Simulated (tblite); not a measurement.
## Geometry relaxation, with input and output: C6H16N2Si (part 1 of 2)

C6H16N2Si, computed with GFN2-xTB geometry optimisation, gas phase (tblite 0.8.0).

It belongs to a series of runs on one base structure; here: H on C replaced by vinyl.

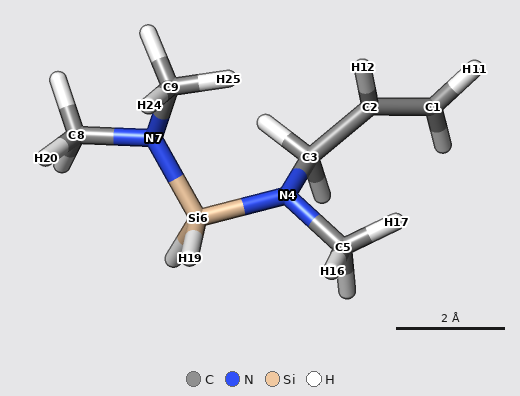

The input geometry (stick view, seen at a tilt; atoms are numbered from 1 in the order of the input). Bond lengths as drawn: C–C 1.35 to 1.49 Å, C–H 1.08 to 1.11 Å, C–N 1.46 to 1.48 Å, H–Si 1.47 to 1.48 Å and N–Si 1.72 Å.

## Results in brief

| quantity | value |
| --- | --- |
| outcome | converged |
| total energy | −777.9881 eV |
| hardware | 1 CPU thread, shared host |
| wall time | 1.3 s |
| peak memory | 0.18 GiB |

## Input
```
{"job": {"kind": "relax", "xc": "GFN2-xTB", "basis": "xTB"}, "charge": 0, "multiplicity": 1}
C      3.756100     0.645900    -0.016900
C      2.423400     0.653100     0.208000
C      1.391200     0.215600    -0.771600
N      0.489700    -0.816500    -0.242200
C      1.236900    -2.084500    -0.080400
Si    -1.160700    -0.879600    -0.726500
N     -1.852000     0.583400    -0.152500
C     -3.083300     1.098400    -0.745900
C     -1.872400     0.877800     1.290200
H      4.153700     0.320100    -0.961200
H      4.441500     0.975900     0.746700
H      2.055200     0.986200     1.184100
H      0.812400     1.131700    -1.007300
H      1.840100    -0.113600    -1.721500
H      1.512000    -2.493400    -1.060700
H      0.643700    -2.835400     0.459600
H      2.151600    -1.953100     0.508100
H     -1.219600    -0.925400    -2.199500
H     -1.836900    -2.020100    -0.077000
H     -3.959600     0.516500    -0.425000
H     -3.046200     1.072700    -1.841600
H     -3.255800     2.147200    -0.482300
H     -2.096300     1.947100     1.481200
H     -2.633100     0.269100     1.813300
H     -0.902300     0.705000     1.763400
```

The first line tells a small driver script what to run in tblite; the rest is the geometry in Å.

Launched with:
```bash
OMP_NUM_THREADS=1 python <driver script> task.json out
```

## What the program printed
```
step      E/eV     max force
  0    -777.67561    1.885
  1    -777.75945    1.695
  2    -777.80140    0.627
  3    -777.83133    0.459
  4    -777.86715    0.391
  5    -777.88133    0.323
  6    -777.89322    0.218
  7    -777.89793    0.198
  8    -777.90259    0.233
  9    -777.90828    0.236
 10    -777.91486    0.204
 11    -777.92011    0.193
 12    -777.92413    0.135
 13    -777.92714    0.120
 14    -777.92933    0.099
 15    -777.93090    0.076
 16    -777.93197    0.060
 17    -777.93286    0.067
 18    -777.93377    0.070
 19    -777.93466    0.060
 20    -777.93555    0.058
 21    -777.93655    0.097
 22    -777.93789    0.123
 23    -777.93969    0.114
 24    -777.94169    0.096
 25    -777.94346    0.101
 26    -777.94486    0.082
 27    -777.94605    0.081
 28    -777.94740    0.079
 29    -777.94892    0.075
 30    -777.95030    0.077
 31    -777.95147    0.098
 32    -777.95279    0.106
 33    -777.95436    0.088
 34    -777.95600    0.102
 35    -777.95760    0.087
 36    -777.95926    0.093
 37    -777.96100    0.099
 38    -777.96266    0.090
 39    -777.96387    0.087
 40    -777.96458    0.053
 41    -777.96509    0.053
 42    -777.96537    0.079
 43    -777.96589    0.055
 44    -777.96624    0.031
 45    -777.96652    0.033
 46    -777.96682    0.036
 47    -777.96717    0.040
 48    -777.96760    0.050
 49    -777.96812    0.047
 50    -777.96875    0.061
 51    -777.96942    0.053
 52    -777.97007    0.046
 53    -777.97070    0.047
 54    -777.97127    0.054
 55    -777.97173    0.052
 56    -777.97206    0.041
 57    -777.97231    0.043
 58    -777.97261    0.041
 59    -777.97300    0.055
 60    -777.97343    0.053
 61    -777.97383    0.046
 62    -777.97421    0.045
 63    -777.97467    0.050
 64    -777.97524    0.072
 65    -777.97582    0.060
 66    -777.97626    0.051
 67    -777.97661    0.037
 68    -777.97691    0.043
 69    -777.97720    0.039
 70    -777.97747    0.034
 71    -777.97769    0.034
 72    -777.97801    0.044
 73    -777.97838    0.041
 74    -777.97876    0.039
 75    -777.97907    0.041
 76    -777.97939    0.044
 77    -777.97975    0.047
 78    -777.98011    0.049
 79    -777.98043    0.051
 80    -777.98077    0.060
 81    -777.98125    0.054
 82    -777.98189    0.057
 83    -777.98254    0.050
 84    -777.98305    0.037
 85    -777.98346    0.040
 86    -777.98383    0.048
 87    -777.98414    0.037
 88    -777.98436    0.030
 89    -777.98453    0.027
 90    -777.98472    0.031
 91    -777.98494    0.044
 92    -777.98515    0.024
 93    -777.98530    0.028
 94    -777.98542    0.026
 95    -777.98554    0.031
 96    -777.98569    0.030
 97    -777.98586    0.025
 98    -777.98603    0.027
 99    -777.98620    0.028
100    -777.98636    0.027
101    -777.98650    0.021
102    -777.98663    0.022
103    -777.98675    0.022
104    -777.98682    0.019
105    -777.98687    0.015
106    -777.98692    0.018
107    -777.98697    0.021
108    -777.98701    0.015
109    -777.98704    0.012
110    -777.98707    0.019
111    -777.98711    0.016
112    -777.98716    0.019
113    -777.98723    0.018
114    -777.98727    0.012
115    -777.98732    0.014
116    -777.98736    0.016
117    -777.98742    0.017
118    -777.98747    0.018
119    -777.98752    0.014
120    -777.98757    0.014
121    -777.98762    0.018
122    -777.98767    0.017
123    -777.98773    0.019
124    -777.98777    0.020
125    -777.98782    0.016
126    -777.98786    0.013
127    -777.98792    0.013
128    -777.98798    0.018
129    -777.98803    0.016
130    -777.98807    0.013
131    -777.98809    0.012
132    -777.98811    0.009
```

## Trajectory as extended XYZ (Å, eV, eV/Å), 9 of the 133 frames kept, from step=0 to step=132
```
25
Properties=species:S:1:pos:R:3:forces:R:3 step=0 energy=-777.67561
C     3.7561    0.6459   -0.0169   -1.8420   0.0220   0.3980
C     2.4234    0.6531    0.2080    1.8200  -0.1530   0.2700
C     1.3912    0.2156   -0.7716   -0.7030   0.3870  -0.1550
N     0.4897   -0.8165   -0.2422    1.2870  -0.6890   0.2940
C     1.2369   -2.0845   -0.0804   -0.5110   0.3230   0.1260
Si   -1.1607   -0.8796   -0.7265    0.0990  -0.0580   0.0130
N    -1.8520    0.5834   -0.1525   -0.7840   1.1940   0.6450
C    -3.0833    1.0984   -0.7459    0.1820  -0.1920  -0.3220
C    -1.8724    0.8778    1.2902    0.0800   0.1090  -0.0990
H     4.1537    0.3201   -0.9612    0.0880   0.0010   0.0140
H     4.4415    0.9759    0.7467    0.0310  -0.0040  -0.1600
H     2.0552    0.9862    1.1841    0.0390  -0.1700  -0.4290
H     0.8124    1.1317   -1.0073   -0.1470  -0.4730   0.0890
H     1.8401   -0.1136   -1.7215    0.1360  -0.0840   0.1650
H     1.5120   -2.4934   -1.0607   -0.0020  -0.0060   0.0990
H     0.6437   -2.8354    0.4596   -0.0820   0.3760  -0.3170
H     2.1516   -1.9531    0.5081   -0.1270   0.3150  -0.1700
H    -1.2196   -0.9254   -2.1995   -0.3090   0.0450   0.1040
H    -1.8369   -2.0201   -0.0770    0.2550  -0.0930  -0.1720
H    -3.9596    0.5165   -0.4250    0.0750   0.0830  -0.0080
H    -3.0462    1.0727   -1.8416    0.1810  -0.2560   0.2590
H    -3.2558    2.1472   -0.4823    0.1740  -0.1320   0.1990
H    -2.0963    1.9471    1.4812   -0.0590  -0.4590  -0.3520
H    -2.6331    0.2691    1.8133    0.2060   0.2060  -0.1480
H    -0.9023    0.7050    1.7634   -0.0860  -0.2900  -0.3440
25
Properties=species:S:1:pos:R:3:forces:R:3 step=16 energy=-777.93197
C     3.7188    0.6428   -0.0067    0.0210  -0.0330  -0.0110
C     2.4206    0.6393    0.2301   -0.0020   0.0480   0.0170
C     1.3741    0.2260   -0.7604    0.0280   0.0070   0.0090
N     0.5144   -0.8182   -0.2359    0.0160  -0.0190  -0.0480
C     1.2222   -2.0647   -0.0765    0.0050  -0.0140   0.0000
Si   -1.1439   -0.8451   -0.7042    0.0130   0.0250   0.0220
N    -1.8579    0.6206   -0.1372   -0.0270  -0.0350   0.0360
C    -3.0708    1.0867   -0.7619    0.0080   0.0000   0.0130
C    -1.8515    0.8846    1.2838    0.0040   0.0100   0.0110
H     4.1209    0.3238   -0.9543   -0.0010   0.0110  -0.0440
H     4.4415    0.9629    0.7254   -0.0340  -0.0040   0.0200
H     2.0409    0.9513    1.1927   -0.0480   0.0000   0.0360
H     0.7423    1.0868   -0.9940    0.0140   0.0180   0.0230
H     1.8634   -0.1070   -1.6884   -0.0160   0.0040  -0.0190
H     1.5177   -2.4891   -1.0459    0.0190   0.0040   0.0330
H     0.5868   -2.7838    0.4331   -0.0030  -0.0010  -0.0150
H     2.1261   -1.9101    0.5176   -0.0310   0.0240  -0.0070
H    -1.3941   -0.8272   -2.1520    0.0000  -0.0310  -0.0150
H    -1.6680   -2.0819   -0.1086   -0.0270  -0.0080  -0.0200
H    -3.9505    0.5198   -0.4284    0.0080   0.0330  -0.0080
H    -2.9866    0.9898   -1.8413   -0.0170  -0.0250   0.0180
H    -3.2321    2.1398   -0.5159    0.0170  -0.0130  -0.0090
H    -2.0489    1.9444    1.4686    0.0410   0.0000  -0.0340
H    -2.6198    0.3024    1.8107    0.0270   0.0290   0.0010
H    -0.8767    0.6302    1.6923   -0.0170  -0.0300  -0.0100
25
Properties=species:S:1:pos:R:3:forces:R:3 step=33 energy=-777.95436
C     3.6805    0.6427    0.0152    0.0250   0.0380  -0.0110
C     2.3816    0.6344    0.2488   -0.0110  -0.0020  -0.0110
C     1.3472    0.2563   -0.7681   -0.0450  -0.0530  -0.0130
N     0.5044   -0.8281   -0.3020   -0.0420  -0.0420   0.0650
C     1.2349   -2.0488   -0.0762    0.0300  -0.0130  -0.0070
Si   -1.1599   -0.8928   -0.7350   -0.0370   0.0490   0.0360
N    -1.8831    0.5487   -0.1278   -0.0110   0.0100  -0.0050
C    -3.0719    1.0739   -0.7485    0.0150  -0.0050   0.0170
C    -1.7940    0.8865    1.2742   -0.0020  -0.0100  -0.0440
H     4.0878    0.3797   -0.9471   -0.0340  -0.0090  -0.0520
H     4.4031    0.9287    0.7593   -0.0090   0.0040   0.0780
H     1.9954    0.8883    1.2267   -0.0220   0.0170   0.0010
H     0.6952    1.1095   -0.9689    0.0070   0.0510   0.0590
H     1.8481   -0.0128   -1.7093    0.0160  -0.0590  -0.0330
H     1.6243   -2.4707   -1.0120    0.0000  -0.0050  -0.0010
H     0.5796   -2.7820    0.3882    0.0410   0.0090  -0.0390
H     2.0825   -1.8606    0.5867   -0.0060  -0.0030   0.0110
H    -1.4361   -0.8732   -2.1793    0.0030   0.0100   0.0010
H    -1.6695   -2.1489   -0.1617    0.0340   0.0220   0.0000
H    -3.9875    0.6078   -0.3600    0.0320   0.0120   0.0330
H    -3.0297    0.8940   -1.8198   -0.0150   0.0200   0.0250
H    -3.1379    2.1516   -0.5704    0.0020  -0.0220  -0.0180
H    -1.8371    1.9741    1.3992    0.0420  -0.0410  -0.0200
H    -2.6163    0.4498    1.8573    0.0120  -0.0010  -0.0460
H    -0.8525    0.5159    1.6733   -0.0270   0.0230  -0.0260
25
Properties=species:S:1:pos:R:3:forces:R:3 step=50 energy=-777.96875
C     3.6402    0.6675    0.0402   -0.0240   0.0040  -0.0050
C     2.3411    0.6256    0.2700   -0.0240   0.0130  -0.0100
C     1.3096    0.2483   -0.7497   -0.0240  -0.0140  -0.0160
N     0.4856   -0.8553   -0.2938    0.0030  -0.0130   0.0130
C     1.2561   -2.0546   -0.0822   -0.0170  -0.0120  -0.0120
Si   -1.1737   -0.9215   -0.7525    0.0270  -0.0020   0.0200
N    -1.8753    0.5338   -0.1567    0.0040  -0.0390  -0.0230
C    -3.0744    1.0796   -0.7357    0.0300  -0.0160   0.0170
C    -1.7312    0.8965    1.2329    0.0110  -0.0170  -0.0580
H     4.0454    0.4371   -0.9320    0.0020  -0.0120  -0.0050
H     4.3569    0.9387    0.7972   -0.0320   0.0230   0.0150
H     1.9363    0.8566    1.2463    0.0410  -0.0030   0.0340
H     0.6480    1.1001   -0.9239   -0.0010   0.0210   0.0070
H     1.8007   -0.0067   -1.7005    0.0410   0.0010  -0.0080
H     1.7128   -2.4135   -1.0137    0.0030   0.0000  -0.0050
H     0.6151   -2.8389    0.3102   -0.0170   0.0000  -0.0120
H     2.0590   -1.8631    0.6353   -0.0270  -0.0020  -0.0210
H    -1.4461   -0.8962   -2.1985    0.0020  -0.0020   0.0290
H    -1.6684   -2.1777   -0.1689    0.0000   0.0150  -0.0060
H    -3.9761    0.6866   -0.2484   -0.0100   0.0050  -0.0030
H    -3.1209    0.8331   -1.7932    0.0110   0.0020   0.0220
H    -3.0759    2.1680   -0.6232   -0.0100   0.0010  -0.0170
H    -1.6503    1.9840    1.3261   -0.0020   0.0000   0.0240
H    -2.5924    0.5627    1.8252    0.0070   0.0180   0.0140
H    -0.8333    0.4336    1.6321    0.0070   0.0280   0.0060
```

Hardware used: one thread of Arm Neoverse V1. The machine was shared with other jobs.
